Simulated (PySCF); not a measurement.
Run report: C₄H₃F₅O, NMR shielding calculation

System: C₄H₃F₅O.
Method: GIAO PBE0/cc-pVDZ NMR shielding, non-relativistic, gas phase (PySCF 2.14.0).

Some settings of this run were made unusual or wrong on purpose. The geometry comes from this level: GFN2-xTB. Figures and captions count atoms from 1; the log counts them from 0 in places.

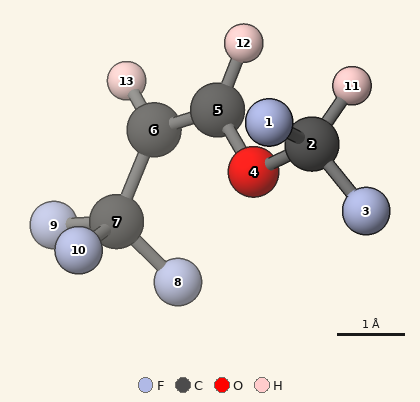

**Figure 1.** The structure (ball-and-stick view, seen at a tilt; atoms are numbered from 1 in the order of the input).

### Outcome

| quantity | value |
| --- | --- |
| outcome | converged |
| total energy | −727.964170 hartree |
| HOMO | −8.01 eV |
| LUMO | −0.63 eV |
| dipole moment | 4.03 D |
| isotropic shielding, F | 261.6 to 291.6 ppm |
| isotropic shielding, C | 54.4 to 92.6 ppm |
| isotropic shielding, O | 166.7 ppm |
| isotropic shielding, H | 25.4 to 26.7 ppm |
| hardware | 1 CPU thread, shared host |
| wall time | 31 s |
| peak memory | 0.69 GiB |

Some settings of this run were drawn to be unusual or wrong. It converged; results that depend on the unusual settings are not reference values.

### Input file
```
{"job": {"kind": "nmr", "xc": "PBE0", "basis": "cc-pVDZ", "pop": false, "scf": {"guess": "random", "max_cycle": 62}}, "charge": 0, "multiplicity": 1}
F     -2.641813     1.224163     0.089094
C     -2.197064     0.006669    -0.294002
F     -2.714448    -0.229763    -1.499188
O     -0.841199    -0.000633    -0.396137
C     -0.121303    -0.318976     0.708604
C      1.202618    -0.232201     0.734450
C      1.997256     0.242777    -0.445790
F      1.824673    -0.525943    -1.531394
F      3.311108     0.234745    -0.177958
F      1.689307     1.495038    -0.810657
H     -2.600435    -0.734056     0.425209
H     -0.681687    -0.659517     1.572323
H      1.768600    -0.501817     1.607718
```

The first line tells a small driver script what to run in PySCF; the rest is the geometry in Å.

Run as:
```bash
OMP_NUM_THREADS=1 python <driver script> task.json out
```

### Output
```
start from random orthonormal orbitals
final grid: 130176 points
cycle   1  E = -675.7170890543  dE = -3.906e+02  |g| = 1.163e+01  |ddm| = 5.781e+02
cycle   2  E = -408.1733621660  dE =  2.675e+02  |g| = 2.129e+01  |ddm| = 2.736e+02
cycle   3  E = -711.7640449089  dE = -3.036e+02  |g| = 6.344e+00  |ddm| = 2.676e+02
cycle   4  E = -634.1060244481  dE =  7.766e+01  |g| = 1.299e+01  |ddm| = 3.476e+01
cycle   5  E = -718.7414119780  dE = -8.464e+01  |g| = 5.428e+00  |ddm| = 2.423e+01
cycle   6  E = -718.3354765822  dE =  4.059e-01  |g| = 4.764e+00  |ddm| = 9.298e+00
cycle   7  E = -727.5049973649  dE = -9.170e+00  |g| = 1.525e+00  |ddm| = 8.219e+00
cycle   8  E = -727.8142263071  dE = -3.092e-01  |g| = 8.955e-01  |ddm| = 2.353e+00
cycle   9  E = -727.9409885456  dE = -1.268e-01  |g| = 3.240e-01  |ddm| = 1.395e+00
cycle  10  E = -727.9551685408  dE = -1.418e-02  |g| = 1.965e-01  |ddm| = 6.783e-01
cycle  11  E = -727.9632129557  dE = -8.044e-03  |g| = 6.536e-02  |ddm| = 3.268e-01
cycle  12  E = -727.9641010599  dE = -8.881e-04  |g| = 1.925e-02  |ddm| = 9.672e-02
cycle  13  E = -727.9641670919  dE = -6.603e-05  |g| = 4.144e-03  |ddm| = 2.819e-02
cycle  14  E = -727.9641694021  dE = -2.310e-06  |g| = 2.070e-03  |ddm| = 7.222e-03
cycle  15  E = -727.9641702692  dE = -8.671e-07  |g| = 3.810e-04  |ddm| = 3.056e-03
cycle  16  E = -727.9641702957  dE = -2.647e-08  |g| = 1.022e-04  |ddm| = 6.738e-04
cycle  17  E = -727.9641702976  dE = -1.863e-09  |g| = 5.181e-05  |ddm| = 2.034e-04
cycle  18  E = -727.9641702980  dE = -4.409e-10  |g| = 1.398e-05  |ddm| = 8.165e-05
converged SCF energy = -727.9641702980

GIAO shielding tensors (ppm)
atom      isotropic    diamagn.    paramagn.     s11        s22        s33       span
  0 F      274.097     469.180    -195.083    195.184    278.273    348.834    153.650
  1 C       77.889     243.075    -165.186     61.780     80.166     91.720     29.940
  2 F      291.633     467.329    -175.695    215.432    311.983    347.485    132.053
  3 O      166.658     396.568    -229.910    117.462    133.235    249.276    131.814
  4 C       54.396     256.413    -202.017    -35.844     76.651    122.381    158.225
  5 C       92.565     260.694    -168.128      5.113    119.592    152.991    147.877
  6 C       72.521     247.451    -174.930     65.424     74.419     77.721     12.297
  7 F      261.605     474.858    -213.253    196.170    248.460    340.186    144.016
  8 F      271.716     468.269    -196.554    208.675    249.433    357.039    148.365
  9 F      262.802     475.194    -212.392    198.485    249.350    340.572    142.087
 10 H       25.533      28.473      -2.940     23.329     24.019     29.251      5.922
 11 H       25.378      32.419      -7.040     22.853     25.124     28.159      5.306
 12 H       26.695      31.765      -5.070     24.747     26.356     28.981      4.235
```

Hardware: one thread of Intel Xeon Platinum 8488C. The machine was shared with other jobs.
